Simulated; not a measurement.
# Cl2H4InOSi with multiplicity 2: reaction (atom abstraction by a radical), part 3 of 3

Wanted: the energy profile along the reaction (atom abstraction by a radical), from relaxed end points and a band of images. Meant to form: Cl2–Si6; to break: In1–Cl2. The start is a guess near the saddle point, from which both ends are pulled out.

UKS PBE/def2-SVP. The steps go on from the part before.

**8. What the band shows**

The 5 inner images lie between the fixed ends 0 and 6. Energy is taken from image 0, and the path length is the program's own coordinate along the band.

| image | path (Å) | energy (eV) | Cl2–Si6 (Å) | In1–Cl2 (Å) | band force (eV/Å) |
| --- | --- | --- | --- | --- | --- |
| 0 | 0.000 | 0.0000 | 2.13 | 3.04 | - |
| 1 | 1.009 | 0.0554 | 2.12 | 3.13 | 0.007 |
| 2 | 2.018 | 0.1330 | 2.11 | 3.23 | 0.007 |
| 3 | 3.027 | 0.1776 | 2.11 | 3.32 | 0.023 |
| 4 | 4.035 | 0.2113 | 2.10 | 3.42 | 0.011 |
| 5* | 5.043 | 0.2387 | 2.10 | 3.52 | 0.012 |
| 6 | 5.093 | 0.2395 | 2.10 | 3.52 | - |

The star marks the climbing image.

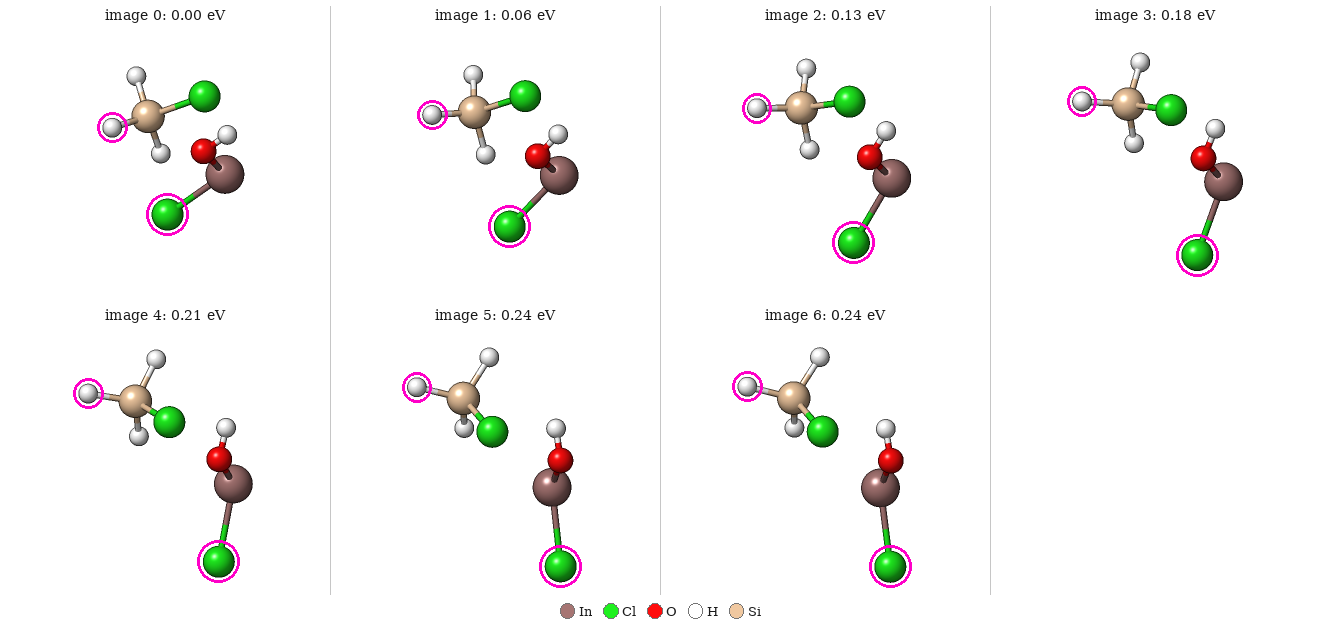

The images of the last band, seen from a free direction. Ringed: Cl3, H9. Sticks join atoms closer than a bonding distance in each image.

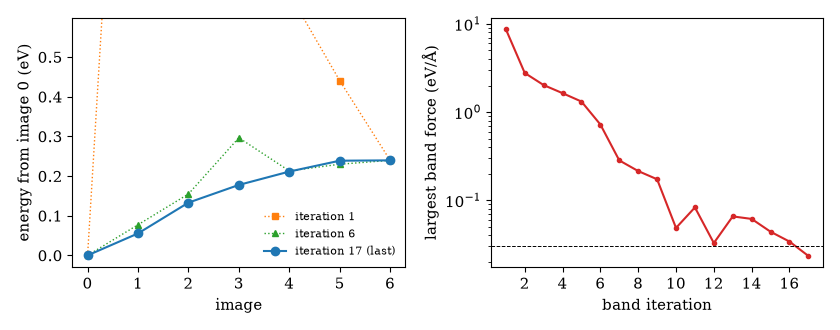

Left: energy of each image for early iterations and the last one (lines only join the points; early values far above the last band run off the scale). Right: the largest band force by iteration, with the threshold dashed.

The top of the band by iteration:

```csv
iteration,highest image above image 0 (eV),largest band force (eV/Å)
1,2.3895,8.716
3,0.6606,2.025
5,0.4087,1.317
7,0.2395,0.283
9,0.2395,0.173
11,0.2395,0.083
13,0.2395,0.066
15,0.2395,0.044
17,0.2395,0.023
```

The band as a trajectory file:

```xyz
9
image=0 dE=0.0000
In    0.028   -0.726    0.281
Cl   -0.953   -1.380    3.083
Cl    1.691    0.727    1.326
O    -1.573    0.333   -0.477
H    -2.223   -0.287   -0.867
Si    0.146   -0.067    4.351
H    -0.434   -0.325    5.711
H     1.587   -0.460    4.306
H    -0.112    1.339    3.918
9
image=1 dE=0.0554
In    0.016   -0.809    0.155
Cl   -1.051   -1.068    3.088
Cl    1.911    0.538    0.864
O    -1.511    0.294   -0.690
H    -2.261   -0.297   -0.906
Si    0.093   -0.034    4.536
H    -0.311   -0.622    5.854
H     1.543   -0.265    4.261
H    -0.271    1.416    4.470
9
image=2 dE=0.1330
In    0.023   -0.816   -0.016
Cl   -0.920   -0.865    3.070
Cl    2.106    0.411    0.130
O    -1.537    0.280   -0.805
H    -2.347   -0.269   -0.830
Si    0.056   -0.028    4.741
H    -0.445   -0.770    5.942
H     1.532   -0.210    4.575
H    -0.311    1.422    4.822
9
image=3 dE=0.1776
In    0.051   -0.802   -0.172
Cl   -0.710   -0.576    3.048
Cl    2.181    0.283   -0.548
O    -1.563    0.223   -0.947
H    -2.389   -0.271   -0.764
Si    0.030   -0.014    4.938
H    -0.623   -0.906    5.949
H     1.516   -0.199    4.946
H    -0.337    1.417    5.182
9
image=4 dE=0.2113
In    0.046   -0.742   -0.284
Cl   -0.378   -0.179    3.064
Cl    2.154    0.144   -1.071
O    -1.618    0.123   -1.146
H    -2.428   -0.289   -0.780
Si    0.030   -0.004    5.116
H    -0.763   -1.054    5.835
H     1.498   -0.211    5.335
H    -0.386    1.366    5.561
9
image=5 dE=0.2387
In    0.036   -0.347   -0.313
Cl   -0.001   -0.003    3.194
Cl    2.108   -0.043   -1.522
O    -1.679   -0.117   -1.436
H    -2.468   -0.247   -0.870
Si    0.035   -0.019    5.290
H    -0.853   -1.128    5.768
H     1.447   -0.246    5.738
H    -0.468    1.304    5.782
9
image=6 dE=0.2395
In    0.042   -0.295   -0.313
Cl    0.000   -0.016    3.198
Cl    2.115   -0.027   -1.530
O    -1.674   -0.125   -1.448
H    -2.461   -0.236   -0.874
Si    0.030   -0.034    5.295
H    -0.855   -1.147    5.769
H     1.441   -0.255    5.747
H    -0.481    1.287    5.786
```

**9. Vibrations at the top**

The geometry is the highest inner image of the first converged band.

Input file input.yaml:

```yaml
crystal:
  periodic: [false, false, false]
  atoms:
    - { symbol: In, position_ang: [0.035934, -0.347431, -0.313241] }
    - { symbol: Cl, position_ang: [-0.001441, -0.002743, 3.193506] }
    - { symbol: Cl, position_ang: [2.108184, -0.04313, -1.522311] }
    - { symbol: O, position_ang: [-1.679338, -0.11708, -1.435879] }
    - { symbol: H, position_ang: [-2.468075, -0.246746, -0.869665] }
    - { symbol: Si, position_ang: [0.035253, -0.019157, 5.289768] }
    - { symbol: H, position_ang: [-0.852911, -1.128313, 5.767819] }
    - { symbol: H, position_ang: [1.447049, -0.246239, 5.738338] }
    - { symbol: H, position_ang: [-0.467955, 1.304138, 5.782363] }
magnetization:
  spin_polarized: true
  initial_magnetization: 1
basis:
  gaussian: { orbitals: def2-SVP }
hamiltonian:
  xc: pbe
phonons: {}
```

Started as:

```
> dft run input.yaml --threads 4 --pin off --max-ram 5120MiB --backend cpu --events-out ev --progress --plain --runs-dir out
```

Log (excerpt; [...] marks lines left out):

```text
Warning: RAYON_NUM_THREADS=4 ignored (pool sized by the plan → 4); use --threads N
[...]
Functional definition: PBE
[...]
1277 factors; their error is unknown
[...]
mean field -40182.35164338 eV, -1476.6741863180 hartree, gradient 2.6e-5 eV, S^2 0.752190; 1 other end points of the search recorded, 0 dependent functions left out
[...]
reference -40182.35169975 eV, -1476.6741883897 hartree; 41, 40 occupied and 73, 74 virtual orbitals, 1277 factors
[...]
1277 factors; their error is unknown
[...]
WARN: phonons: modes at or below zero, which the zero-point energy, F, S and C_V leave out: 4, the lowest at -22.16 cm⁻¹. A minimum has none, and a first-order saddle one
[...]
Atom 5 at     0.035253    -0.019157     5.289768 Å, force    -0.000441    -0.000894    -0.002590 eV/Å
Atom 6 at    -0.852911    -1.128313     5.767819 Å, force    -0.000025    -0.000069     0.003191 eV/Å
Atom 7 at     1.447049    -0.246239     5.738338 Å, force     0.001740     0.000163     0.000558 eV/Å
Atom 8 at    -0.467955     1.304138     5.782363 Å, force    -0.000230     0.001960     0.002867 eV/Å
Dipole moment:    -0.431761    -0.126059     1.040148 e Å
Vibrations: -22.16 -20.89 -19.13 -14.98 8.82 38.09 98.70 234.07 312.37 501.00 514.12 625.84 627.00 734.82 904.95 905.56 915.61 2184.73 2202.53 2204.73 3679.06 cm⁻¹, zero-point energy 1.034773 eV
```

Run time: 61 s. Hardware: 4 threads of Arm Neoverse V1, shared host; peak memory 0.2 GiB.

Of 21 modes, none is imaginary by more than 30 cm⁻¹.

**10. Dynamics from the top**

It starts at the highest inner image of the first converged band: 200 steps of 0.5 fs at constant energy, with velocities drawn for 300 K.

Edit input.yaml of step 9 so:

```diff
@@ -19,2 +19,8 @@
   xc: pbe
-phonons: {}
+md:
+  timestep: 0.5
+  n_steps: 200
+  ensemble: nve
+  temperature: 300.0
+  initial_velocities: maxwell_boltzmann
+  seed: 10826
```

Started as:

```
> dft run input.yaml --threads 4 --pin off --max-ram 5120MiB --backend cpu --events-out ev --progress --plain --runs-dir out
```

Log (excerpt; [...] marks lines left out):

```text
Warning: RAYON_NUM_THREADS=4 ignored (pool sized by the plan → 4); use --threads N
[...]
[... 1 set-up line as earlier in the session ...]
[...]
1277 factors; their error is unknown
[...]
mean field -40182.35164338 eV, -1476.6741863180 hartree, gradient 2.6e-5 eV, S^2 0.752190; 1 other end points of the search recorded, 0 dependent functions left out
[...]
reference -40182.35169975 eV, -1476.6741883897 hartree; 41, 40 occupied and 73, 74 virtual orbitals, 1277 factors
[...]
md step    96: t =    48.00 fs  T =   173.2 K  F+E_penalty+E_count = -40182.23673704 eV  E_kin = 0.156748 eV  conserved = -40182.07998900 eV  (31 SCF iters)
md step    97: t =    48.50 fs  T =   171.3 K  F+E_penalty+E_count = -40182.23497329 eV  E_kin = 0.154990 eV  conserved = -40182.07998344 eV  (31 SCF iters)
md step    98: t =    49.00 fs  T =   170.4 K  F+E_penalty+E_count = -40182.23417555 eV  E_kin = 0.154191 eV  conserved = -40182.07998487 eV  (31 SCF iters)
```

**11. The output, continued: dynamics from the highest image of the converged band**

The log, continued (excerpt; [...] marks lines left out):

```text
md step    99: t =    49.50 fs  T =   170.6 K  F+E_penalty+E_count = -40182.23434521 eV  E_kin = 0.154355 eV  conserved = -40182.07999048 eV  (31 SCF iters)
[...]
md step   124: t =    62.00 fs  T =   199.6 K  F+E_penalty+E_count = -40182.26065503 eV  E_kin = 0.180581 eV  conserved = -40182.08007376 eV  (32 SCF iters)
[...]
Atom 5 at    -0.151745    -0.015107     5.290221 Å, force     0.184850    -0.641846     0.406210 eV/Å
Atom 6 at    -1.603169     0.242940     5.530726 Å, force    -0.058204     0.159333     0.011387 eV/Å
Atom 7 at     0.212788    -1.339618     5.957819 Å, force    -0.093130     0.319363    -0.284873 eV/Å
Atom 8 at     0.747617     1.032357     5.875162 Å, force    -0.087476     0.125281    -0.124383 eV/Å
Dipole moment:    -0.420143     0.274272     1.061253 e Å
```

It took 6.5 min on 4 threads of Arm Neoverse V1, shared host; peak memory 0.21 GiB.

**12. The trajectory**

The trajectory, every 11 steps (energies from step 0):

```csv
time (fs),T (K),potential energy change (meV/atom),total energy change (meV/atom),Cl2–Si6 (Å),In1–Cl2 (Å)
0.0,300,0.0,0.00,2.10,3.52
5.5,250,5.0,0.02,2.11,3.51
11.0,194,10.7,0.03,2.12,3.51
16.5,222,7.9,0.01,2.12,3.50
22.0,242,5.9,0.00,2.11,3.49
27.5,205,9.5,0.02,2.11,3.49
33.0,191,11.0,0.03,2.10,3.49
38.5,196,10.4,0.01,2.09,3.49
44.0,184,11.7,0.01,2.08,3.49
49.5,171,13.0,0.02,2.08,3.48
55.0,173,12.7,0.02,2.08,3.48
60.5,194,10.6,0.01,2.09,3.48
66.0,225,7.6,0.02,2.10,3.48
71.5,239,6.1,0.02,2.11,3.48
77.0,234,6.6,0.01,2.12,3.48
82.5,221,7.9,0.01,2.12,3.48
88.0,228,7.3,0.03,2.12,3.48
93.5,237,6.4,0.02,2.11,3.49
99.0,207,9.4,0.01,2.10,3.50
100.0,196,10.5,0.02,2.09,3.50
```

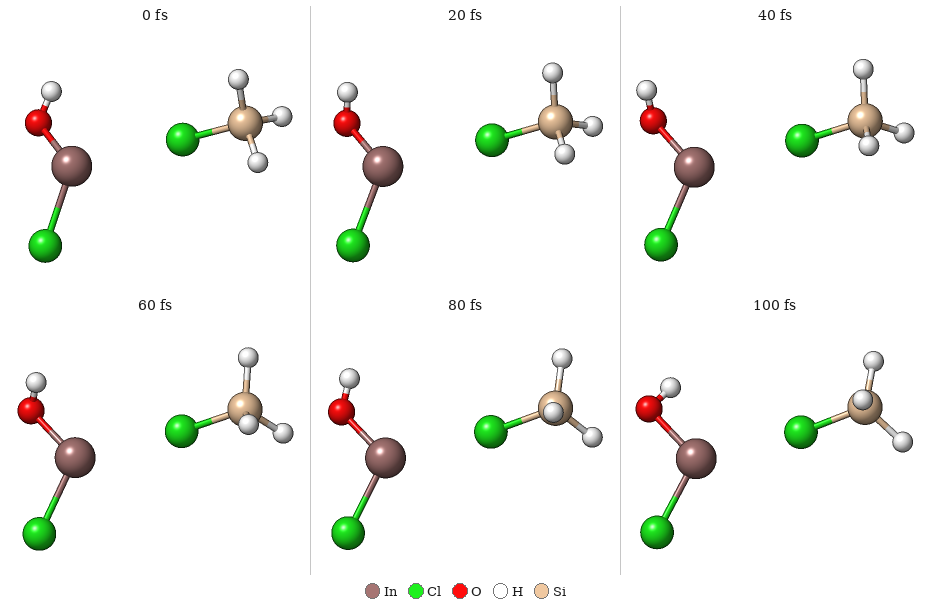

The system at six times, viewed from a chosen angle. Sticks join atoms within a bonding distance in each frame.

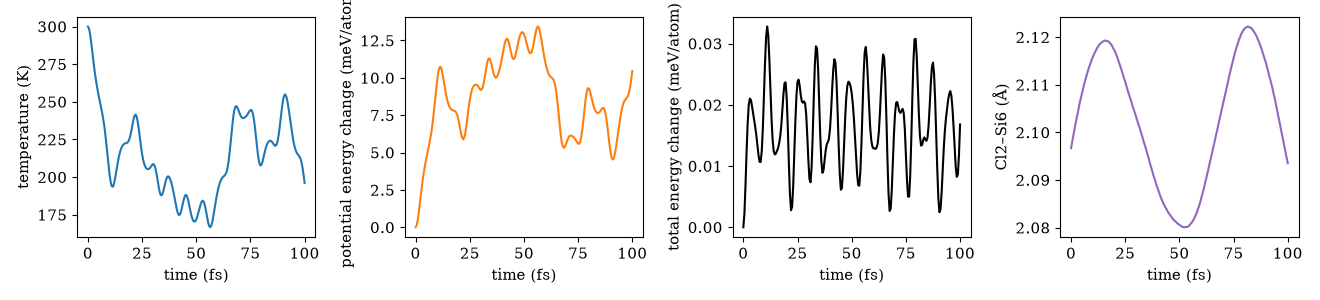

Traces against time; each panel has its own scale.

The last frame stands with the bonds that both ends share.

**13. A trajectory let go at the top**

It starts at the highest inner image of the first converged band: 200 steps of 0.5 fs at constant energy, with velocities drawn for 100 K.

Edit input.yaml of step 10 so:

```diff
@@ -23,4 +23,4 @@
   ensemble: nve
-  temperature: 300.0
+  temperature: 100.0
   initial_velocities: maxwell_boltzmann
-  seed: 10826
+  seed: 10827
```

Started as:

```
> dft run input.yaml --threads 4 --pin off --max-ram 5120MiB --backend cpu --events-out ev --progress --plain --runs-dir out
```

Log (excerpt; [...] marks lines left out):

```text
Warning: RAYON_NUM_THREADS=4 ignored (pool sized by the plan → 4); use --threads N
[...]
[... 1 set-up line as earlier in the session ...]
[...]
1277 factors; their error is unknown
[...]
mean field -40182.35164338 eV, -1476.6741863180 hartree, gradient 2.6e-5 eV, S^2 0.752190; 1 other end points of the search recorded, 0 dependent functions left out
[...]
reference -40182.35169975 eV, -1476.6741883897 hartree; 41, 40 occupied and 73, 74 virtual orbitals, 1277 factors
[...]
md step    96: t =    48.00 fs  T =    58.8 K  F+E_penalty+E_count = -40182.31397375 eV  E_kin = 0.053237 eV  conserved = -40182.26073714 eV  (26 SCF iters)
md step    97: t =    48.50 fs  T =    65.0 K  F+E_penalty+E_count = -40182.31969657 eV  E_kin = 0.058780 eV  conserved = -40182.26091698 eV  (27 SCF iters)
md step    98: t =    49.00 fs  T =    70.7 K  F+E_penalty+E_count = -40182.32501334 eV  E_kin = 0.063957 eV  conserved = -40182.26105665 eV  (33 SCF iters)
```

**14. More of the same log: dynamics from the highest image of the converged band**

The log, continued (excerpt; [...] marks lines left out):

```text
md step    99: t =    49.50 fs  T =    73.6 K  F+E_penalty+E_count = -40182.32769977 eV  E_kin = 0.066608 eV  conserved = -40182.26109222 eV  (33 SCF iters)
[...]
md step   124: t =    62.00 fs  T =    62.4 K  F+E_penalty+E_count = -40182.31728301 eV  E_kin = 0.056434 eV  conserved = -40182.26084937 eV  (27 SCF iters)
[...]
Atom 5 at     0.130095    -0.182092     5.154046 Å, force     0.067661     0.039765     0.140925 eV/Å
Atom 6 at    -1.147659    -0.722102     5.737552 Å, force    -0.020274     0.210459    -0.090094 eV/Å
Atom 7 at     1.161188    -1.247478     5.339607 Å, force     0.150022    -0.010923    -0.072693 eV/Å
Atom 8 at     0.582678     1.108731     5.794922 Å, force    -0.144195    -0.189986    -0.026505 eV/Å
Dipole moment:    -0.431091    -0.150769     1.116749 e Å
```

Wall time 6.5 min (4 threads of Arm Neoverse V1, shared host); peak memory 0.22 GiB.

**15. Frames and traces**

The trajectory, every 11 steps (energies from step 0):

```csv
time (fs),T (K),potential energy change (meV/atom),total energy change (meV/atom),Cl2–Si6 (Å),In1–Cl2 (Å)
0.0,100,0.0,0.00,2.10,3.52
5.5,77,2.4,0.03,2.09,3.51
11.0,55,4.6,0.06,2.09,3.51
16.5,70,3.0,0.04,2.09,3.50
22.0,87,1.3,0.00,2.09,3.48
27.5,79,2.1,0.01,2.10,3.47
33.0,70,3.0,0.05,2.10,3.46
38.5,67,3.4,0.06,2.10,3.45
44.0,64,3.6,0.03,2.11,3.44
49.5,74,2.7,0.01,2.11,3.43
55.0,77,2.4,0.02,2.10,3.42
60.5,60,4.1,0.05,2.10,3.42
66.0,57,4.4,0.05,2.10,3.42
71.5,74,2.6,0.02,2.09,3.41
77.0,76,2.4,0.01,2.10,3.41
82.5,58,4.3,0.04,2.10,3.41
88.0,55,4.6,0.06,2.10,3.40
93.5,71,2.9,0.03,2.10,3.40
99.0,75,2.5,0.01,2.10,3.39
100.0,69,3.1,0.02,2.10,3.39
```

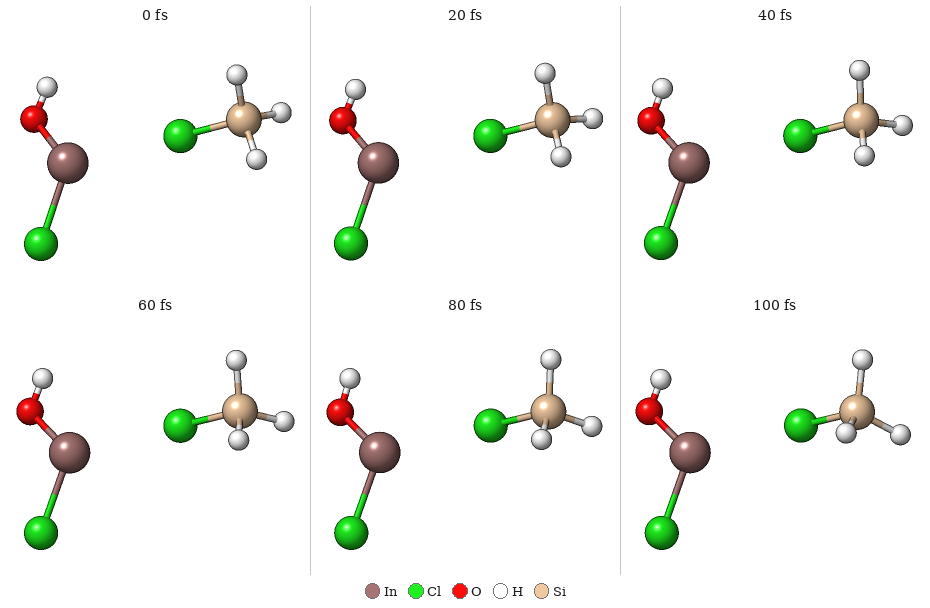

The system at six times, viewed from a chosen angle. Sticks join atoms within a bonding distance in each frame.

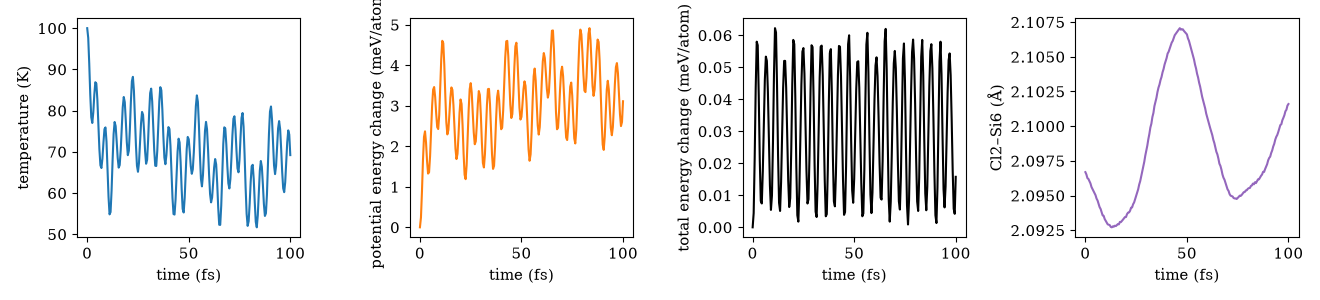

Time series of the run, each on its own scale.

The last frame stands with the bonds that both ends share.

**16. Results**

This closing draws on all 3 parts.

| quantity | value |
| --- | --- |
| end A | 46 moves, 1.227 eV lower |
| end B | 2 moves, 0.007 eV lower |
| highest energy, at an end | 0.240 eV |
| second end relative to first | +0.240 eV |
| highest image | 6 of 0 to 6, an end point |
| band iterations | 17 |
| imaginary modes at the top | none over 30 cm⁻¹ |
| trajectory at 300 K, after 100 fs | with the bonds that both ends share, at 196 K |
| trajectory at 100 K, after 100 fs | with the bonds that both ends share, at 69 K |

In words: The band has no top between its ends; the energy rises by 0.240 eV from one end to the other. By distance both ends have the same bonds, so the band makes and breaks none: its barrier isn't that of the reaction aimed at. The image tested for vibrations has no imaginary mode over 30 cm⁻¹, but on so flat a path that settles little. These are electronic energies, with no zero-point or thermal terms.
